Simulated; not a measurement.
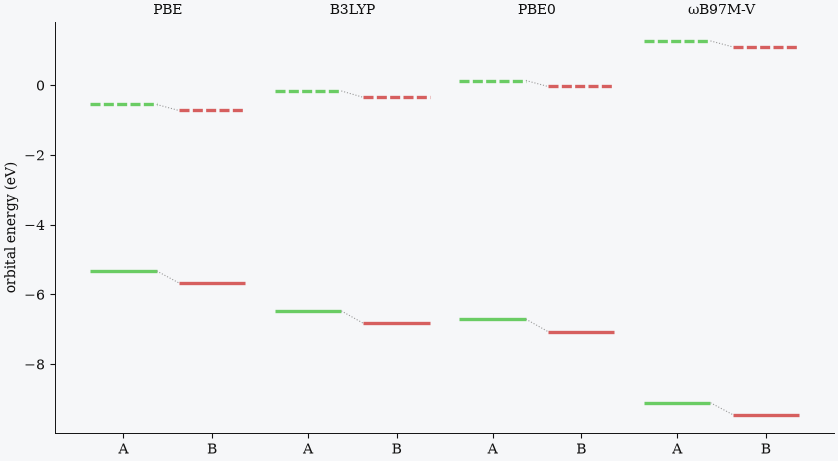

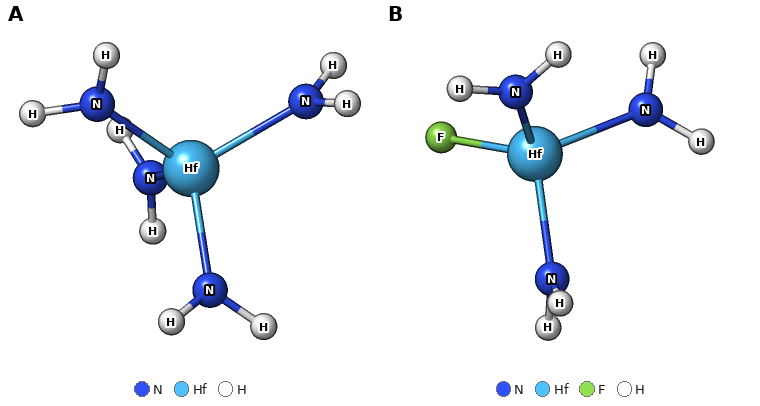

One change: A, HfN₄H₈ (SMILES [NH2][Hf]([NH2])([NH2])[NH2]), becomes B, HfN₃H₆F (SMILES [NH2][Hf]([NH2])([NH2])[F]). NH₂ on Hf is replaced by F. HOMO (solid) and LUMO (dashed) computed in def2-TZVPP at PBE0-D4/def2-TZVP geometries, both minima by their frequencies, gas phase. Empty levels above zero depend strongly on the basis.

> What does the change do to HOMO and LUMO?

PBE: the HOMO falls by 0.34 eV, the LUMO falls by 0.17 eV, and the separation goes from 4.77 to 4.95 eV. B3LYP: the HOMO falls by 0.36 eV, the LUMO falls by 0.18 eV, and the separation goes from 6.31 to 6.48 eV. PBE0: the HOMO falls by 0.36 eV, the LUMO falls by 0.17 eV, and the separation goes from 6.84 to 7.03 eV. ωB97M-V: the HOMO falls by 0.34 eV, the LUMO falls by 0.17 eV, and the separation goes from 10.38 to 10.55 eV.

> Do the functionals agree on the effect?

They agree on the direction for both levels; the HOMO shift lies between −0.36 and −0.34 eV and the LUMO shift between −0.18 and −0.17 eV, while the separations themselves differ by up to 5.6 eV between functionals.

Caveats: core potentials past krypton; spin-orbit coupling is left out, and with Hf it can shift these values.
